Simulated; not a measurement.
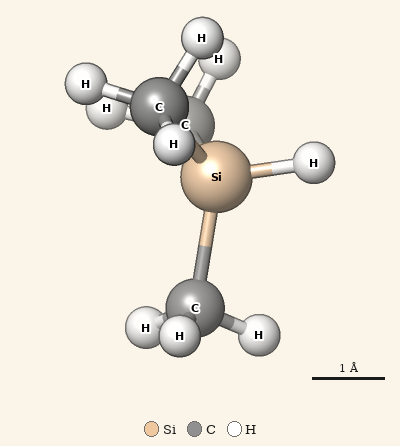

Figure 1. The starting structure (ball-and-stick view, seen at an oblique angle). Bond lengths as drawn: C–H 1.04 to 1.14 Å, C–Si 1.82 to 1.87 Å and H–Si 1.39 Å.

# C3H10Si: molecular dynamics (part 1 of 3)

The run: molecular dynamics of C3H10Si. Method and program: RKS PBE0-D4/STO-3G.

It belongs to a series of runs on one base structure; here: dynamics from the last frame of an earlier run.

Input file:
```yaml
crystal:
  periodic: [false, false, false]
  atoms:
    - { symbol: Si, position_ang: [-0.032039, -0.075054, 0.058709] }
    - { symbol: C, position_ang: [0.063786, 0.043505, 1.920108] }
    - { symbol: H, position_ang: [-0.793905, -0.45765, 2.357152] }
    - { symbol: H, position_ang: [0.980417, -0.24317, 2.3155] }
    - { symbol: H, position_ang: [0.171752, 1.123981, 2.107599] }
    - { symbol: C, position_ang: [1.694624, 0.021647, -0.578172] }
    - { symbol: H, position_ang: [2.198098, -0.983506, -0.594227] }
    - { symbol: H, position_ang: [1.736437, 0.346728, -1.591824] }
    - { symbol: H, position_ang: [2.390026, 0.704006, -0.045643] }
    - { symbol: H, position_ang: [-0.672885, 1.064154, -0.405699] }
    - { symbol: C, position_ang: [-0.874176, -1.486498, -0.731177] }
    - { symbol: H, position_ang: [-0.180306, -2.358478, -0.84533] }
    - { symbol: H, position_ang: [-1.853939, -1.560197, -0.24428] }
    - { symbol: H, position_ang: [-1.025551, -1.117371, -1.794136] }
basis:
  gaussian: { orbitals: STO-3G }
hamiltonian:
  xc: pbe0
  dispersion: d4
md:
  timestep: 0.5
  n_steps: 166
  ensemble: nvt_langevin
  temperature: 1500.0
  initial_velocities: maxwell_boltzmann
  seed: 868750
  friction: 0.02
```

Hardware: 1 thread of Arm Neoverse V1, 24 GiB of memory available, shared host.

Command:
```bash
dft run input.yaml --threads 1 --pin off --max-ram 2048MiB --backend cpu --events-out ev --progress --plain --runs-dir out
```

Output:
```
Engine: dft, aarch64-unknown-linux-gnu
Functional definition: PBE0
  parameter a = 0.25
  parameter kappa = 0.804
  parameter beta = 0.06672455060314922
  exchange = (1 - a)*pbe_x(kappa = kappa, mu = beta*pi^2/3) + a*exact_x
  correlation = pbe_c(beta = beta)
483 factors; integrals over basis functions are off by at most 1.3e-5 eV
mean field evaluation 1: about -11015.3069 eV, gradient 1.4e1 eV
mean field evaluation 2: about -11015.6447 eV, gradient 9.2e0 eV
mean field evaluation 4: about -11015.8999 eV, gradient 1.8e-1 eV
mean field evaluation 8: about -11015.8323 eV, gradient 1.2e-3 eV
mean field -11015.83229290 eV, -404.8243699646 hartree, gradient 5.7e-6 eV, S^2 0.000000; 0 other end points of the search recorded, 0 dependent functions left out
the calculation of the forces begins
reference -11015.83231259 eV, -404.8243706883 hartree; 21, 21 occupied and 13, 13 virtual orbitals, 483 factors
md step     0: t =     0.00 fs  T =  1392.9 K  F+E_penalty+E_count = -11016.05286255 eV  E_kin = 2.520570 eV  (19 SCF iters)
these checks for a lower state are left out or cut short: starts, cluster_reference, orbital_swaps, neighbouring_geometries, increment
483 factors; integrals over basis functions are off by at most 1.3e-5 eV
mean field evaluation 16: about -11015.8710 eV, gradient 6.6e-5 eV
mean field -11015.87104458 eV, -404.8257940628 hartree, gradient 1.4e-5 eV, S^2 0.000000; 0 other end points of the search recorded, 0 dependent functions left out
the calculation of the forces begins
reference -11015.87106430 eV, -404.8257947876 hartree; 21, 21 occupied and 13, 13 virtual orbitals, 483 factors
md step     1: t =     0.50 fs  T =  1422.4 K  F+E_penalty+E_count = -11016.09184082 eV  E_kin = 2.573970 eV  (22 SCF iters, 3 dispersion substeps)
[... from here on the SCF iterations and repeated set-up lines of each step are left out, up to the last step ...]
md step     2: t =     1.00 fs  T =  1380.0 K  F+E_penalty+E_count = -11016.02655147 eV  E_kin = 2.497262 eV  (22 SCF iters, 3 dispersion substeps)
md step     3: t =     1.50 fs  T =  1317.8 K  F+E_penalty+E_count = -11015.89870139 eV  E_kin = 2.384659 eV  (22 SCF iters, 3 dispersion substeps)
md step     4: t =     2.00 fs  T =  1267.4 K  F+E_penalty+E_count = -11015.77114043 eV  E_kin = 2.293458 eV  (22 SCF iters, 3 dispersion substeps)
md step     5: t =     2.50 fs  T =  1240.8 K  F+E_penalty+E_count = -11015.70440241 eV  E_kin = 2.245341 eV  (22 SCF iters, 3 dispersion substeps)
md step     6: t =     3.00 fs  T =  1233.9 K  F+E_penalty+E_count = -11015.69113030 eV  E_kin = 2.233003 eV  (22 SCF iters, 3 dispersion substeps)
md step     7: t =     3.50 fs  T =  1191.4 K  F+E_penalty+E_count = -11015.69059332 eV  E_kin = 2.155916 eV  (22 SCF iters, 3 dispersion substeps)
md step     8: t =     4.00 fs  T =  1223.7 K  F+E_penalty+E_count = -11015.66809943 eV  E_kin = 2.214440 eV  (22 SCF iters, 3 dispersion substeps)
md step     9: t =     4.50 fs  T =  1086.3 K  F+E_penalty+E_count = -11015.58042815 eV  E_kin = 1.965793 eV  (22 SCF iters, 3 dispersion substeps)
md step    10: t =     5.00 fs  T =   886.3 K  F+E_penalty+E_count = -11015.46685425 eV  E_kin = 1.603867 eV  (22 SCF iters, 3 dispersion substeps)
md step    11: t =     5.50 fs  T =   838.9 K  F+E_penalty+E_count = -11015.37324087 eV  E_kin = 1.518171 eV  (24 SCF iters, 3 dispersion substeps)
md step    12: t =     6.00 fs  T =   781.4 K  F+E_penalty+E_count = -11015.32389472 eV  E_kin = 1.414106 eV  (22 SCF iters, 3 dispersion substeps)
md step    13: t =     6.50 fs  T =   875.2 K  F+E_penalty+E_count = -11015.30194247 eV  E_kin = 1.583864 eV  (24 SCF iters, 3 dispersion substeps)
md step    14: t =     7.00 fs  T =   903.5 K  F+E_penalty+E_count = -11015.25600569 eV  E_kin = 1.635008 eV  (25 SCF iters, 3 dispersion substeps)
md step    15: t =     7.50 fs  T =   989.0 K  F+E_penalty+E_count = -11015.15886396 eV  E_kin = 1.789762 eV  (24 SCF iters, 3 dispersion substeps)
md step    16: t =     8.00 fs  T =   999.0 K  F+E_penalty+E_count = -11015.02692934 eV  E_kin = 1.807831 eV  (22 SCF iters, 3 dispersion substeps)
md step    17: t =     8.50 fs  T =  1055.1 K  F+E_penalty+E_count = -11014.90741050 eV  E_kin = 1.909264 eV  (22 SCF iters, 3 dispersion substeps)
md step    18: t =     9.00 fs  T =   998.1 K  F+E_penalty+E_count = -11014.84243566 eV  E_kin = 1.806229 eV  (24 SCF iters, 3 dispersion substeps)
md step    19: t =     9.50 fs  T =   972.1 K  F+E_penalty+E_count = -11014.85284366 eV  E_kin = 1.759102 eV  (24 SCF iters, 3 dispersion substeps)
md step    20: t =    10.00 fs  T =  1021.7 K  F+E_penalty+E_count = -11014.90898895 eV  E_kin = 1.848856 eV  (25 SCF iters, 3 dispersion substeps)
md step    21: t =    10.50 fs  T =   997.4 K  F+E_penalty+E_count = -11014.99381492 eV  E_kin = 1.804947 eV  (24 SCF iters, 3 dispersion substeps)
md step    22: t =    11.00 fs  T =  1113.4 K  F+E_penalty+E_count = -11015.07918310 eV  E_kin = 2.014889 eV  (23 SCF iters, 3 dispersion substeps)
md step    23: t =    11.50 fs  T =  1131.9 K  F+E_penalty+E_count = -11015.11429350 eV  E_kin = 2.048388 eV  (23 SCF iters, 3 dispersion substeps)
md step    24: t =    12.00 fs  T =  1151.5 K  F+E_penalty+E_count = -11015.08913772 eV  E_kin = 2.083789 eV  (23 SCF iters, 3 dispersion substeps)
md step    25: t =    12.50 fs  T =  1122.1 K  F+E_penalty+E_count = -11015.03562941 eV  E_kin = 2.030566 eV  (23 SCF iters, 3 dispersion substeps)
md step    26: t =    13.00 fs  T =  1094.5 K  F+E_penalty+E_count = -11015.02818352 eV  E_kin = 1.980622 eV  (24 SCF iters, 3 dispersion substeps)
md step    27: t =    13.50 fs  T =  1114.2 K  F+E_penalty+E_count = -11015.09902306 eV  E_kin = 2.016370 eV  (23 SCF iters, 3 dispersion substeps)
md step    28: t =    14.00 fs  T =  1256.7 K  F+E_penalty+E_count = -11015.20595166 eV  E_kin = 2.274214 eV  (23 SCF iters, 3 dispersion substeps)
md step    29: t =    14.50 fs  T =  1256.2 K  F+E_penalty+E_count = -11015.30876422 eV  E_kin = 2.273270 eV  (23 SCF iters, 3 dispersion substeps)
md step    30: t =    15.00 fs  T =  1322.6 K  F+E_penalty+E_count = -11015.37991141 eV  E_kin = 2.393422 eV  (25 SCF iters, 3 dispersion substeps)
md step    31: t =    15.50 fs  T =  1278.3 K  F+E_penalty+E_count = -11015.40772398 eV  E_kin = 2.313176 eV  (25 SCF iters, 3 dispersion substeps)
md step    32: t =    16.00 fs  T =  1296.7 K  F+E_penalty+E_count = -11015.39057991 eV  E_kin = 2.346509 eV  (24 SCF iters, 3 dispersion substeps)
md step    33: t =    16.50 fs  T =  1312.2 K  F+E_penalty+E_count = -11015.32054529 eV  E_kin = 2.374676 eV  (25 SCF iters, 3 dispersion substeps)
md step    34: t =    17.00 fs  T =  1201.1 K  F+E_penalty+E_count = -11015.22285316 eV  E_kin = 2.173477 eV  (26 SCF iters, 3 dispersion substeps)
md step    35: t =    17.50 fs  T =  1212.1 K  F+E_penalty+E_count = -11015.12041190 eV  E_kin = 2.193509 eV  (23 SCF iters, 3 dispersion substeps)
md step    36: t =    18.00 fs  T =  1098.3 K  F+E_penalty+E_count = -11015.02932809 eV  E_kin = 1.987600 eV  (24 SCF iters, 3 dispersion substeps)
md step    37: t =    18.50 fs  T =  1119.7 K  F+E_penalty+E_count = -11014.99494900 eV  E_kin = 2.026192 eV  (25 SCF iters, 3 dispersion substeps)
md step    38: t =    19.00 fs  T =  1065.9 K  F+E_penalty+E_count = -11015.04514396 eV  E_kin = 1.928855 eV  (24 SCF iters, 3 dispersion substeps)
md step    39: t =    19.50 fs  T =  1069.3 K  F+E_penalty+E_count = -11015.14907114 eV  E_kin = 1.935091 eV  (25 SCF iters, 3 dispersion substeps)
md step    40: t =    20.00 fs  T =  1131.6 K  F+E_penalty+E_count = -11015.25860945 eV  E_kin = 2.047792 eV  (23 SCF iters, 3 dispersion substeps)
md step    41: t =    20.50 fs  T =  1198.9 K  F+E_penalty+E_count = -11015.34418595 eV  E_kin = 2.169632 eV  (24 SCF iters, 3 dispersion substeps)
md step    42: t =    21.00 fs  T =  1278.9 K  F+E_penalty+E_count = -11015.33962582 eV  E_kin = 2.314392 eV  (23 SCF iters, 3 dispersion substeps)
md step    43: t =    21.50 fs  T =  1152.0 K  F+E_penalty+E_count = -11015.22491911 eV  E_kin = 2.084656 eV  (22 SCF iters, 3 dispersion substeps)
md step    44: t =    22.00 fs  T =  1069.7 K  F+E_penalty+E_count = -11015.04043696 eV  E_kin = 1.935718 eV  (22 SCF iters, 3 dispersion substeps)
md step    45: t =    22.50 fs  T =  1049.1 K  F+E_penalty+E_count = -11014.88591986 eV  E_kin = 1.898536 eV  (22 SCF iters, 3 dispersion substeps)
md step    46: t =    23.00 fs  T =  1051.5 K  F+E_penalty+E_count = -11014.86705159 eV  E_kin = 1.902882 eV  (23 SCF iters, 3 dispersion substeps)
md step    47: t =    23.50 fs  T =  1084.9 K  F+E_penalty+E_count = -11014.97263797 eV  E_kin = 1.963232 eV  (24 SCF iters, 3 dispersion substeps)
md step    48: t =    24.00 fs  T =  1258.5 K  F+E_penalty+E_count = -11015.14574196 eV  E_kin = 2.277374 eV  (23 SCF iters, 3 dispersion substeps)
md step    49: t =    24.50 fs  T =  1258.3 K  F+E_penalty+E_count = -11015.27865427 eV  E_kin = 2.277071 eV  (23 SCF iters, 3 dispersion substeps)
md step    50: t =    25.00 fs  T =  1271.9 K  F+E_penalty+E_count = -11015.31706331 eV  E_kin = 2.301732 eV  (22 SCF iters, 3 dispersion substeps)
md step    51: t =    25.50 fs  T =  1172.6 K  F+E_penalty+E_count = -11015.26085705 eV  E_kin = 2.121938 eV  (22 SCF iters, 3 dispersion substeps)
md step    52: t =    26.00 fs  T =  1085.6 K  F+E_penalty+E_count = -11015.14632609 eV  E_kin = 1.964543 eV  (22 SCF iters, 3 dispersion substeps)
md step    53: t =    26.50 fs  T =   970.3 K  F+E_penalty+E_count = -11015.03709604 eV  E_kin = 1.755869 eV  (23 SCF iters, 3 dispersion substeps)
md step    54: t =    27.00 fs  T =   962.1 K  F+E_penalty+E_count = -11014.98369377 eV  E_kin = 1.741083 eV  (24 SCF iters, 3 dispersion substeps)
md step    55: t =    27.50 fs  T =   937.4 K  F+E_penalty+E_count = -11015.00239358 eV  E_kin = 1.696346 eV  (21 SCF iters, 3 dispersion substeps)
md step    56: t =    28.00 fs  T =  1004.7 K  F+E_penalty+E_count = -11015.07949783 eV  E_kin = 1.818203 eV  (24 SCF iters, 3 dispersion substeps)
md step    57: t =    28.50 fs  T =  1193.5 K  F+E_penalty+E_count = -11015.19987635 eV  E_kin = 2.159824 eV  (25 SCF iters, 3 dispersion substeps)
md step    58: t =    29.00 fs  T =  1178.6 K  F+E_penalty+E_count = -11015.33501600 eV  E_kin = 2.132761 eV  (23 SCF iters, 3 dispersion substeps)
md step    59: t =    29.50 fs  T =  1207.2 K  F+E_penalty+E_count = -11015.43666681 eV  E_kin = 2.184529 eV  (23 SCF iters, 3 dispersion substeps)
md step    60: t =    30.00 fs  T =  1273.7 K  F+E_penalty+E_count = -11015.48975875 eV  E_kin = 2.304944 eV  (24 SCF iters, 3 dispersion substeps)
md step    61: t =    30.50 fs  T =  1284.8 K  F+E_penalty+E_count = -11015.47915922 eV  E_kin = 2.325002 eV  (23 SCF iters, 3 dispersion substeps)
md step    62: t =    31.00 fs  T =  1279.4 K  F+E_penalty+E_count = -11015.37753732 eV  E_kin = 2.315315 eV  (22 SCF iters, 3 dispersion substeps)
md step    63: t =    31.50 fs  T =  1343.7 K  F+E_penalty+E_count = -11015.22181557 eV  E_kin = 2.431614 eV  (22 SCF iters, 3 dispersion substeps)
md step    64: t =    32.00 fs  T =  1437.8 K  F+E_penalty+E_count = -11015.10417868 eV  E_kin = 2.601908 eV  (22 SCF iters, 3 dispersion substeps)
md step    65: t =    32.50 fs  T =  1470.3 K  F+E_penalty+E_count = -11015.13049784 eV  E_kin = 2.660721 eV  (22 SCF iters, 3 dispersion substeps)
md step    66: t =    33.00 fs  T =  1494.6 K  F+E_penalty+E_count = -11015.30715806 eV  E_kin = 2.704662 eV  (22 SCF iters, 3 dispersion substeps)
md step    67: t =    33.50 fs  T =  1592.2 K  F+E_penalty+E_count = -11015.50629118 eV  E_kin = 2.881351 eV  (22 SCF iters, 3 dispersion substeps)
md step    68: t =    34.00 fs  T =  1581.4 K  F+E_penalty+E_count = -11015.59895451 eV  E_kin = 2.861676 eV  (23 SCF iters, 3 dispersion substeps)
md step    69: t =    34.50 fs  T =  1625.0 K  F+E_penalty+E_count = -11015.54687366 eV  E_kin = 2.940604 eV  (23 SCF iters, 3 dispersion substeps)
md step    70: t =    35.00 fs  T =  1708.1 K  F+E_penalty+E_count = -11015.40951265 eV  E_kin = 3.091059 eV  (23 SCF iters, 3 dispersion substeps)
md step    71: t =    35.50 fs  T =  1638.5 K  F+E_penalty+E_count = -11015.25602915 eV  E_kin = 2.965153 eV  (23 SCF iters, 3 dispersion substeps)
md step    72: t =    36.00 fs  T =  1549.1 K  F+E_penalty+E_count = -11015.12004254 eV  E_kin = 2.803268 eV  (23 SCF iters, 3 dispersion substeps)
md step    73: t =    36.50 fs  T =  1531.5 K  F+E_penalty+E_count = -11015.03325950 eV  E_kin = 2.771396 eV  (23 SCF iters, 3 dispersion substeps)
md step    74: t =    37.00 fs  T =  1457.6 K  F+E_penalty+E_count = -11015.00237891 eV  E_kin = 2.637764 eV  (21 SCF iters, 3 dispersion substeps)
md step    75: t =    37.50 fs  T =  1484.0 K  F+E_penalty+E_count = -11015.00739300 eV  E_kin = 2.685509 eV  (23 SCF iters, 3 dispersion substeps)
md step    76: t =    38.00 fs  T =  1385.5 K  F+E_penalty+E_count = -11015.03701385 eV  E_kin = 2.507182 eV  (23 SCF iters, 3 dispersion substeps)
md step    77: t =    38.50 fs  T =  1431.6 K  F+E_penalty+E_count = -11015.05661378 eV  E_kin = 2.590695 eV  (23 SCF iters, 3 dispersion substeps)
md step    78: t =    39.00 fs  T =  1369.7 K  F+E_penalty+E_count = -11015.05419095 eV  E_kin = 2.478621 eV  (23 SCF iters, 3 dispersion substeps)
md step    79: t =    39.50 fs  T =  1484.2 K  F+E_penalty+E_count = -11015.05231232 eV  E_kin = 2.685943 eV  (23 SCF iters, 3 dispersion substeps)
md step    80: t =    40.00 fs  T =  1454.8 K  F+E_penalty+E_count = -11015.04701939 eV  E_kin = 2.632716 eV  (24 SCF iters, 3 dispersion substeps)
md step    81: t =    40.50 fs  T =  1419.7 K  F+E_penalty+E_count = -11015.02670658 eV  E_kin = 2.569082 eV  (23 SCF iters, 3 dispersion substeps)
md step    82: t =    41.00 fs  T =  1336.1 K  F+E_penalty+E_count = -11014.98810743 eV  E_kin = 2.417938 eV  (23 SCF iters, 3 dispersion substeps)
md step    83: t =    41.50 fs  T =  1280.7 K  F+E_penalty+E_count = -11014.96548762 eV  E_kin = 2.317660 eV  (23 SCF iters, 3 dispersion substeps)
md step    84: t =    42.00 fs  T =  1301.8 K  F+E_penalty+E_count = -11014.98126280 eV  E_kin = 2.355862 eV  (23 SCF iters, 3 dispersion substeps)
md step    85: t =    42.50 fs  T =  1312.4 K  F+E_penalty+E_count = -11015.06169262 eV  E_kin = 2.375007 eV  (22 SCF iters, 3 dispersion substeps)
md step    86: t =    43.00 fs  T =  1346.1 K  F+E_penalty+E_count = -11015.20228570 eV  E_kin = 2.435875 eV  (22 SCF iters, 3 dispersion substeps)
md step    87: t =    43.50 fs  T =  1405.4 K  F+E_penalty+E_count = -11015.34930723 eV  E_kin = 2.543314 eV  (22 SCF iters, 3 dispersion substeps)
md step    88: t =    44.00 fs  T =  1486.6 K  F+E_penalty+E_count = -11015.44268414 eV  E_kin = 2.690145 eV  (22 SCF iters, 3 dispersion substeps)
md step    89: t =    44.50 fs  T =  1503.2 K  F+E_penalty+E_count = -11015.43697422 eV  E_kin = 2.720267 eV  (22 SCF iters, 3 dispersion substeps)
md step    90: t =    45.00 fs  T =  1502.4 K  F+E_penalty+E_count = -11015.32713232 eV  E_kin = 2.718728 eV  (22 SCF iters, 3 dispersion substeps)
md step    91: t =    45.50 fs  T =  1448.4 K  F+E_penalty+E_count = -11015.15790095 eV  E_kin = 2.621001 eV  (22 SCF iters, 3 dispersion substeps)
md step    92: t =    46.00 fs  T =  1375.2 K  F+E_penalty+E_count = -11015.00000097 eV  E_kin = 2.488556 eV  (22 SCF iters, 3 dispersion substeps)
md step    93: t =    46.50 fs  T =  1273.2 K  F+E_penalty+E_count = -11014.91506566 eV  E_kin = 2.303947 eV  (20 SCF iters, 3 dispersion substeps)
md step    94: t =    47.00 fs  T =  1240.7 K  F+E_penalty+E_count = -11014.89575155 eV  E_kin = 2.245275 eV  (23 SCF iters, 3 dispersion substeps)
md step    95: t =    47.50 fs  T =  1286.1 K  F+E_penalty+E_count = -11014.90721084 eV  E_kin = 2.327371 eV  (23 SCF iters, 3 dispersion substeps)
md step    96: t =    48.00 fs  T =  1183.8 K  F+E_penalty+E_count = -11014.92985340 eV  E_kin = 2.142281 eV  (23 SCF iters, 3 dispersion substeps)
```

Time and hardware: the PBE0-D4/STO-3G dynamics run behind this (14 atoms in its input) took 6.4 min of wall time on one thread of Arm Neoverse V1. The machine was shared, and the program was a development build.
